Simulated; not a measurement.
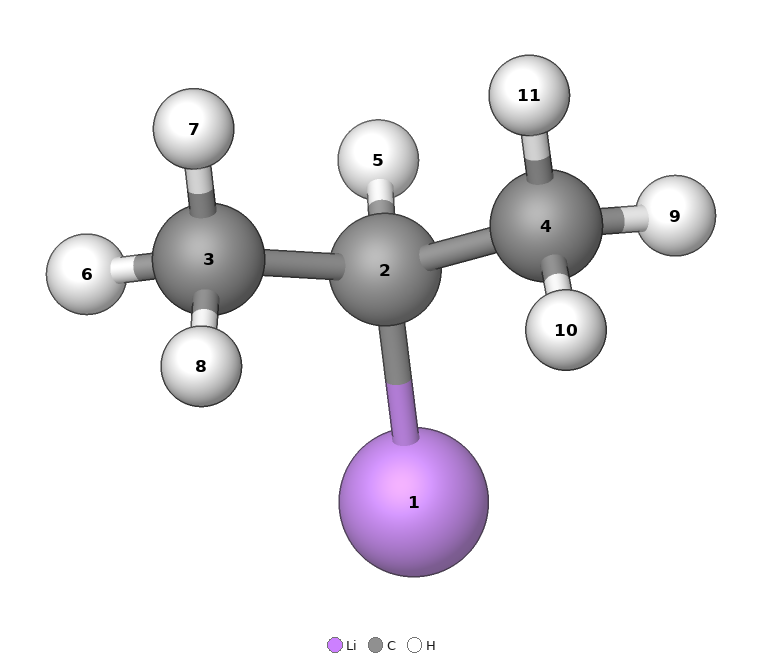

Computed geometry: PBE0-D4/def2-TZVP optimisation. No frequency run is at hand to confirm it as a minimum.

What are the angles Li1–C2–C3, Li1–C2–H5, C3–C2–C4, C3–C2–H5, C2–C3–H6, C2–C3–H8, C2–C3–H7?

| angle | degrees |
| --- | --- |
| Li1–C2–C3 | 113.7 |
| Li1–C2–H5 | 106.0 |
| C3–C2–C4 | 109.4 |
| C3–C2–H5 | 106.8 |
| C2–C3–H6 | 112.6 |
| C2–C3–H8 | 112.0 |
| C2–C3–H7 | 112.7 |

The PBE0-D4/def2-TZVP run behind this (11 atoms in its input) took 17 s of wall time on 2 threads of Arm Neoverse V1. The host was shared with other jobs. The program was a development build.
